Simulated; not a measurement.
# Run report: Sn$_{23}$SrO$_{48}$, geometry relaxation (part 1 of 3)

Sn$_{23}$SrO$_{48}$ (defect cell, 72 atoms in the cell), computed with DFT, PBEsol, PAW, plane waves.

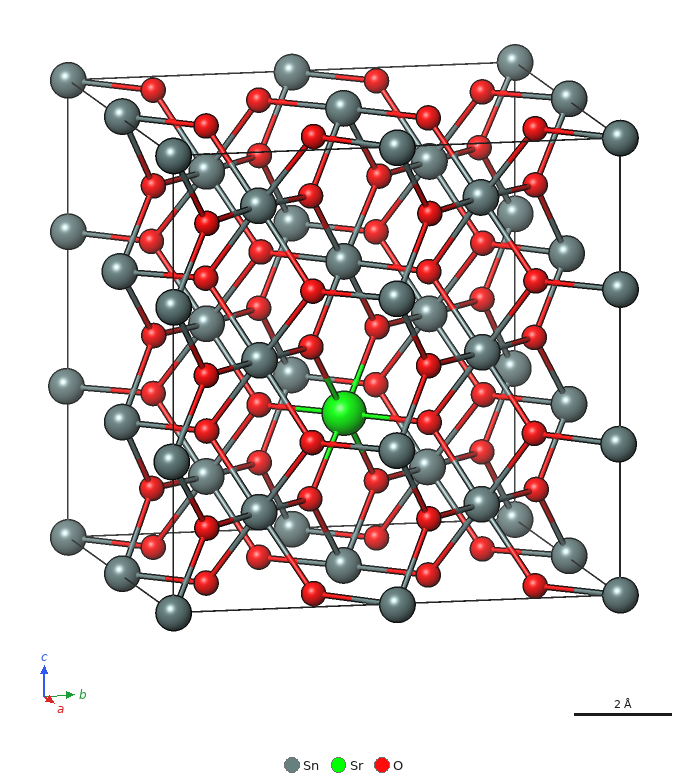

Figure 1. The starting structure (ball-and-stick view of the cell of the calculation, seen slightly off an axis). Near neighbours in the crystal (not all of them lie inside the picture): Sn has 6 O at 2.00 to 2.15 Å; Sr has 6 O at 2.06 to 2.10 Å; O has 3 Sn at 2.00 to 2.15 Å; O has 2 Sn at 2.02 to 2.09 Å and 1 Sr at 2.06 to 2.10 Å.

The input
```yaml
crystal:
  lattice:
    - [9.538092, 0.000000, 0.000000]
    - [0.000000, 9.538092, 0.000000]
    - [0.000000, 0.000000, 9.636303]
  atoms:
    - { symbol: Sn, position: [0.001642, 0.000438, 0.999371] }
    - { symbol: Sn, position: [0.999246, 0.996948, 0.329597] }
    - { symbol: Sn, position: [0.999820, 0.001070, 0.667818] }
    - { symbol: Sn, position: [0.998381, 0.502058, 0.997230] }
    - { symbol: Sn, position: [0.005308, 0.499205, 0.335858] }
    - { symbol: Sn, position: [0.001568, 0.500366, 0.667323] }
    - { symbol: Sn, position: [0.502658, 0.003349, 0.002821] }
    - { symbol: Sn, position: [0.501918, 0.003231, 0.334354] }
    - { symbol: Sn, position: [0.498973, 0.998447, 0.663571] }
    - { symbol: Sn, position: [0.495222, 0.500056, 0.000231] }
    - { symbol: Sn, position: [0.499868, 0.499428, 0.666219] }
    - { symbol: Sn, position: [0.250802, 0.250380, 0.164212] }
    - { symbol: Sn, position: [0.248293, 0.251720, 0.497928] }
    - { symbol: Sn, position: [0.249735, 0.251886, 0.831499] }
    - { symbol: Sn, position: [0.249477, 0.746067, 0.165570] }
    - { symbol: Sn, position: [0.249795, 0.749839, 0.500225] }
    - { symbol: Sn, position: [0.253427, 0.749339, 0.834384] }
    - { symbol: Sn, position: [0.751521, 0.250723, 0.168855] }
    - { symbol: Sn, position: [0.752105, 0.251599, 0.501256] }
    - { symbol: Sn, position: [0.746084, 0.250475, 0.838357] }
    - { symbol: Sn, position: [0.748003, 0.749685, 0.166081] }
    - { symbol: Sn, position: [0.751420, 0.750423, 0.499187] }
    - { symbol: Sn, position: [0.750433, 0.747375, 0.837952] }
    - { symbol: Sr, position: [0.500707, 0.500130, 0.334077], spin: 0.286 }
    - { symbol: O, position: [0.155607, 0.154218, 0.997352] }
    - { symbol: O, position: [0.154963, 0.154191, 0.333528] }
    - { symbol: O, position: [0.149447, 0.151592, 0.665538] }
    - { symbol: O, position: [0.153891, 0.654352, 0.998040] }
    - { symbol: O, position: [0.152985, 0.653029, 0.333147] }
    - { symbol: O, position: [0.153318, 0.653473, 0.667541] }
    - { symbol: O, position: [0.655969, 0.154563, 0.001801] }
    - { symbol: O, position: [0.653074, 0.156899, 0.333844] }
    - { symbol: O, position: [0.654910, 0.153910, 0.668627] }
    - { symbol: O, position: [0.654425, 0.652116, 0.999791] }
    - { symbol: O, position: [0.651533, 0.655013, 0.332918], spin: 0.286 }
    - { symbol: O, position: [0.650327, 0.654273, 0.662760] }
    - { symbol: O, position: [0.347071, 0.345332, 0.999744] }
    - { symbol: O, position: [0.343232, 0.346839, 0.332446], spin: 0.286 }
    - { symbol: O, position: [0.348244, 0.350125, 0.667576] }
    - { symbol: O, position: [0.347634, 0.845611, 0.998320] }
    - { symbol: O, position: [0.345354, 0.848665, 0.335428] }
    - { symbol: O, position: [0.345946, 0.846981, 0.667024] }
    - { symbol: O, position: [0.846254, 0.350204, 0.002501] }
    - { symbol: O, position: [0.847844, 0.346851, 0.333325] }
    - { symbol: O, position: [0.846895, 0.348570, 0.664455] }
    - { symbol: O, position: [0.850070, 0.845482, 0.000923] }
    - { symbol: O, position: [0.843094, 0.845149, 0.333183] }
    - { symbol: O, position: [0.845070, 0.848177, 0.667134] }
    - { symbol: O, position: [0.098257, 0.405017, 0.163086] }
    - { symbol: O, position: [0.095526, 0.404442, 0.500571] }
    - { symbol: O, position: [0.096919, 0.405541, 0.834795] }
    - { symbol: O, position: [0.097282, 0.903370, 0.166959] }
    - { symbol: O, position: [0.096700, 0.904007, 0.500645] }
    - { symbol: O, position: [0.093960, 0.898186, 0.832355] }
    - { symbol: O, position: [0.594751, 0.401087, 0.166262], spin: 0.286 }
    - { symbol: O, position: [0.600099, 0.402333, 0.499329], spin: 0.286 }
    - { symbol: O, position: [0.596267, 0.402395, 0.829271] }
    - { symbol: O, position: [0.595900, 0.907707, 0.167105] }
    - { symbol: O, position: [0.593628, 0.903778, 0.499644] }
    - { symbol: O, position: [0.595581, 0.905532, 0.833504] }
    - { symbol: O, position: [0.404711, 0.092373, 0.169494] }
    - { symbol: O, position: [0.401027, 0.097613, 0.503340] }
    - { symbol: O, position: [0.400548, 0.096888, 0.830590] }
    - { symbol: O, position: [0.399898, 0.596326, 0.165800], spin: 0.286 }
    - { symbol: O, position: [0.402159, 0.597163, 0.502872], spin: 0.286 }
    - { symbol: O, position: [0.404465, 0.600899, 0.833152] }
    - { symbol: O, position: [0.901706, 0.098380, 0.165023] }
    - { symbol: O, position: [0.900415, 0.097442, 0.498741] }
    - { symbol: O, position: [0.906489, 0.097409, 0.832334] }
    - { symbol: O, position: [0.902401, 0.595268, 0.165804] }
    - { symbol: O, position: [0.897498, 0.595755, 0.500017] }
    - { symbol: O, position: [0.897604, 0.598510, 0.832980] }
  symmetry: { detect: false }
kpoints:
  mp_grid: { grid: [1, 1, 1], shift: [0.25, 0.25, 0.25] }
hamiltonian:
  xc: pbesol
magnetization:
  spin_polarized: true
scf:
  occupations: { method: fermi_dirac, width: 0.01 }
relax:
  f_tol: 0.03
  max_steps: 80
  escape_saddle: false
  adjacent_minimum: "off"
output:
  forces: true
  eigenvalues: true
  populations: true
```

Hardware: 1 × NVIDIA H100 80GB HBM3, 4 threads of AMD EPYC, 41 GiB of memory available, shared host.

Run as:
```bash
dft run in.yaml --threads 4 --pin off --max-ram 38950MiB --runs-dir r --events-out ev --progress --plain --backend cuda --devices 0, --max-vram 37GiB
```

Log
```
Pseudopotentials: kind: paw
Functional definition: PBEsol
  exchange = pbesol_x
  correlation = pbesol_c
Crystal: 72 atoms, lattice volume = 876.665 Å³
Basis set: ecut = 420 eV, 17113 PW (Γ), exchange–correlation on 128×128×144 points (8 copies of the dense FFT grid, shifted against one another)
Bands: 384, of which v1, the nominal top of the filled ones, is band 310 counted from 1 (309 counted from 0)
Symmetry: 1 space group operations
k-points: 1
Non-local potential: Sn, projectors of the file, l = 0: 2, l = 1: 2, l = 2: 2, l = 3: 2
Non-local potential: Sr, projectors of the file, l = 0: 3, l = 1: 2, l = 2: 2
Non-local potential: O, projectors of the file, l = 0: 2, l = 1: 2, l = 2: 1
PAW form: soft (Blöchl's): semilocal exchange-correlation on the pseudo side does not see the compensation charge
PAW frozen core: Sn, regenerated for the run's functional, and the local potential with it (the file was generated under x = pbe(κ = 0.804, μ = 0.2195149727645171), c = pbe(β = 0.06672455060314922))
PAW frozen core: Sr, regenerated for the run's functional, and the local potential with it (the file was generated under x = pbe(κ = 0.804, μ = 0.2195149727645171), c = pbe(β = 0.06672455060314922))
PAW frozen core: O, regenerated for the run's functional, and the local potential with it (the file was generated under x = pbe(κ = 0.804, μ = 0.2195149727645171), c = pbe(β = 0.06672455060314922))
PAW one-centre angular grid: Sn, 590 points (default); XC on 64 Gauss nodes
PAW one-centre angular grid: Sr, 110 points (default); XC on 64 Gauss nodes
PAW one-centre angular grid: O, 110 points (default); XC on 64 Gauss nodes
Initial density: superposition of atomic densities (chi_scale 0.1, normalization cell, long waves kept (reshape's long-wave potential 0.16 eV rms))
Starting moments: Σ|m| = 2.002 μB on 7 of 72 sites
Initial wavefunctions: pseudopotential atomic-orbital guess
Functional: x = pbesol(κ = 0.804, μ = 0.12345679012345678), c = pbesol(β = 0.046)
SCF iter   1: F=—  HF=-167270.565623 eV  |F-HF|=—  |Δ(HF+E_count)|=         —  Δρ=4.34e-2 (↑3.79e-2 ↓4.34e-2)  dr2=6.75e1  dr2_m=3.54e-1  M=0.000 μB ∫|m|=0.380 μB  β_m=0.30  ethr=3.10e-3  ⟨swp⟩=7.0  Hψ=3520  notcnv=0  defer=49
preconditioner: auto → Resta (q_TF=auto, 2.575 Å⁻¹)  ε∞=3.5  [insulator: Δε(μ)=0.247 eV  Ē_g=19.629 eV  σ=0.010 eV  W_gap=1.00  n_scr=250 (ndim 8)  ℏωp=31.2 eV  f_vac=0.000  D(μ)=0.00/eV (n_scr^D=0)  ε∞_Penn≈3.5]
spin=Collinear: Resta preconditioning applied to the charge; magnetization (m = ρ↑ − ρ↓) channel mixes plain (no charge-response kernel on spin).
SCF iter   2: F=—  HF=-167259.337322 eV  |F-HF|=—  |Δ(HF+E_count)|=    1.12e1  Δρ=2.77e-2 (↑2.62e-2 ↓2.77e-2)  dr2=2.48e1  dr2_m=1.62e-1  M=0.000 μB ∫|m|=0.469 μB  β_m=0.30  ethr=3.10e-3  ⟨swp⟩=2.0  Hψ=1064  notcnv=0  defer=138
SCF iter   3: F=—  HF=-167254.264670 eV  |F-HF|=—  |Δ(HF+E_count)|=    5.07e0  Δρ=2.01e-2 (↑1.44e-2 ↓2.01e-2)  dr2=7.07e0  dr2_m=2.99e-1  M=1.859 μB ∫|m|=1.922 μB  β_m=0.30  ethr=3.10e-3  ⟨swp⟩=4.0  Hψ=1270  notcnv=0  defer=138
SCF iter   4: F=—  HF=-167253.534150 eV  |F-HF|=—  |Δ(HF+E_count)|=   7.31e-1  Δρ=1.68e-2 (↑1.23e-2 ↓1.68e-2)  dr2=6.50e0  dr2_m=1.24e-1  M=0.840 μB ∫|m|=0.978 μB  β_m=0.30  ethr=1.14e-3  ⟨swp⟩=2.0  Hψ=901  notcnv=0  defer=138
SCF iter   5: F=—  HF=-167253.389822 eV  |F-HF|=—  |Δ(HF+E_count)|=   1.44e-1  Δρ=1.34e-2 (↑6.87e-3 ↓1.34e-2)  dr2=2.54e0  dr2_m=2.76e-1  M=1.993 μB ∫|m|=2.075 μB  β_m=0.30  ethr=1.05e-3  ⟨swp⟩=2.0  Hψ=932  notcnv=0  defer=138
SCF iter   6: F=—  HF=-167253.185827 eV  |F-HF|=—  |Δ(HF+E_count)|=   2.04e-1  Δρ=1.03e-2 (↑3.79e-3 ↓1.03e-2)  dr2=1.36e0  dr2_m=1.90e-1  M=2.000 μB ∫|m|=2.093 μB  β_m=0.30  ethr=4.09e-4  ⟨swp⟩=2.0  Hψ=773  notcnv=0  defer=138
SCF iter   7: F=—  HF=-167253.100782 eV  |F-HF|=—  |Δ(HF+E_count)|=   8.50e-2  Δρ=8.74e-3 (↑2.26e-3 ↓8.74e-3)  dr2=6.67e-1  dr2_m=1.87e-1  M=1.999 μB ∫|m|=2.091 μB  β_m=0.30  ethr=2.19e-4  ⟨swp⟩=2.0  Hψ=901  notcnv=0  defer=138
SCF iter   8: F=—  HF=-167253.149099 eV  |F-HF|=—  |Δ(HF+E_count)|=   4.83e-2  Δρ=7.15e-3 (↑2.04e-3 ↓7.15e-3)  dr2=7.17e-1  dr2_m=8.53e-2  M=1.999 μB ∫|m|=2.119 μB  β_m=0.30  ethr=1.08e-4  ⟨swp⟩=2.0  Hψ=852  notcnv=0  defer=138
SCF iter   9: F=—  HF=-167253.111513 eV  |F-HF|=—  |Δ(HF+E_count)|=   3.76e-2  Δρ=3.04e-3 (↑1.67e-3 ↓3.04e-3)  dr2=1.54e-1  dr2_m=1.70e-2  M=2.000 μB ∫|m|=2.113 μB  β_m=0.30  ethr=1.08e-4  ⟨swp⟩=1.5  Hψ=761  notcnv=0  defer=138
SCF iter  10: F=—  HF=-167253.114685 eV  |F-HF|=—  |Δ(HF+E_count)|=   3.17e-3  Δρ=3.93e-3 (↑1.28e-3 ↓3.93e-3)  dr2=9.59e-2  dr2_m=4.95e-2  M=2.000 μB ∫|m|=2.122 μB  β_m=0.30  ethr=2.48e-5  ⟨swp⟩=2.0  Hψ=642  notcnv=0  defer=138
SCF iter  11: F=—  HF=-167253.118339 eV  |F-HF|=—  |Δ(HF+E_count)|=   3.65e-3  Δρ=3.27e-3 (↑8.49e-4 ↓3.27e-3)  dr2=7.59e-2  dr2_m=3.10e-2  M=2.000 μB ∫|m|=2.130 μB  β_m=0.30  ethr=1.55e-5  ⟨swp⟩=1.5  Hψ=765  notcnv=0  defer=138
SCF iter  12: F=—  HF=-167253.124137 eV  |F-HF|=—  |Δ(HF+E_count)|=   5.80e-3  Δρ=3.40e-3 (↑6.30e-4 ↓3.40e-3)  dr2=1.05e-1  dr2_m=2.78e-2  M=2.000 μB ∫|m|=2.137 μB  β_m=0.30  ethr=1.22e-5  ⟨swp⟩=1.5  Hψ=702  notcnv=0  defer=138
Mixer restart at iter 12: flushing history
spin-set hold released at iteration 12 (site moments contracting): the magnetisation degrees of freedom join the quasi-Newton model from the next iteration; the mixer history was flushed
SCF iter  13: F=—  HF=-167253.158482 eV  |F-HF|=—  |Δ(HF+E_count)|=   3.43e-2  Δρ=7.57e-3 (↑9.89e-4 ↓7.57e-3)  dr2=7.20e-1  dr2_m=9.74e-2  M=2.000 μB ∫|m|=2.176 μB  β_m=0.15  ethr=1.22e-5  ⟨swp⟩=3.0  Hψ=977  notcnv=0  defer=138  recentre
SCF iter  14: F=—  HF=-167253.121968 eV  |F-HF|=—  |Δ(HF+E_count)|=   3.65e-2  Δρ=1.24e-3 (↑5.61e-4 ↓1.24e-3)  dr2=1.10e-2  dr2_m=5.09e-3  M=2.000 μB ∫|m|=2.139 μB  β_m=0.18  ethr=1.22e-5  ⟨swp⟩=2.0  Hψ=979  notcnv=0  defer=138
SCF iter  15: F=—  HF=-167253.123065 eV  |F-HF|=—  |Δ(HF+E_count)|=   1.10e-3  Δρ=6.46e-4 (↑4.93e-4 ↓6.46e-4)  dr2=1.81e-3  dr2_m=2.22e-3  M=2.000 μB ∫|m|=2.142 μB  β_m=0.10  ethr=1.78e-6  ⟨swp⟩=1.5  Hψ=631  notcnv=0  defer=138
SCF iter  16: F=—  HF=-167253.124082 eV  |F-HF|=—  |Δ(HF+E_count)|=   1.02e-3  Δρ=1.71e-3 (↑3.13e-4 ↓1.71e-3)  dr2=2.63e-2  dr2_m=7.09e-3  M=2.000 μB ∫|m|=2.148 μB  β_m=0.04  ethr=2.91e-7  ⟨swp⟩=2.0  Hψ=846  notcnv=0  defer=138
SCF iter  17: F=—  HF=-167253.123936 eV  |F-HF|=—  |Δ(HF+E_count)|=   1.46e-4  Δρ=1.10e-3 (↑2.79e-4 ↓1.10e-3)  dr2=1.01e-2  dr2_m=3.22e-3  M=2.000 μB ∫|m|=2.149 μB  β_m=0.12  ethr=2.91e-7  ⟨swp⟩=1.5  Hψ=766  notcnv=0  defer=138
SCF iter  18: F=—  HF=-167253.124374 eV  |F-HF|=—  |Δ(HF+E_count)|=   4.38e-4  Δρ=9.61e-4 (↑1.02e-4 ↓9.61e-4)  dr2=9.54e-3  dr2_m=1.98e-3  M=2.000 μB ∫|m|=2.157 μB  β_m=0.61  ethr=2.91e-7  ⟨swp⟩=2.0  Hψ=1085  notcnv=0  defer=138
SCF iter  19: F=—  HF=-167253.124372 eV  |F-HF|=—  |Δ(HF+E_count)|=   1.70e-6  Δρ=7.96e-4 (↑5.76e-5 ↓7.96e-4)  dr2=6.49e-3  dr2_m=1.31e-3  M=2.000 μB ∫|m|=2.161 μB  β_m=0.55  ethr=2.91e-7  ⟨swp⟩=1.5  Hψ=775  notcnv=0  defer=138
SCF iter  20: F=—  HF=-167253.124306 eV  |F-HF|=—  |Δ(HF+E_count)|=   6.62e-5  Δρ=5.20e-4 (↑2.07e-5 ↓5.20e-4)  dr2=2.83e-3  dr2_m=5.40e-4  M=2.000 μB ∫|m|=2.162 μB  β_m=0.60  ethr=2.91e-7  ⟨swp⟩=1.5  Hψ=631  notcnv=0  defer=138
relax step   1: F+E_penalty+E_count = -167253.12424203 eV  Δ(F+E_penalty+E_count) = +0.000e0 eV  max|allowed force component| = 3.122e0 eV/Å  Δτ_max = 0.0000 Å  (24 SCF iters, dr2 threshold 2.25e-5 eV, accepted)
Initial density: handed on by an earlier stage of this run
Starting moments: Σ|m| = 2.002 μB on 7 of 72 sites; this step starts from the density that it was given
Initial wavefunctions: those handed on with the density
preconditioner: auto → Resta (q_TF=auto, 2.575 Å⁻¹)  ε∞=3.6  [insulator: Δε(μ)=0.108 eV  Ē_g=19.393 eV  σ=0.010 eV  W_gap=0.99  n_scr=250 (ndim 8)  ℏωp=31.2 eV  f_vac=0.024  D(μ)=0.95/eV (n_scr^D=0)  ε∞_Penn≈3.6]
spin=Collinear: Resta preconditioning applied to the charge; magnetization (m = ρ↑ − ρ↓) channel mixes plain (no charge-response kernel on spin).
Mixer restart at iter 62: flushing history
```
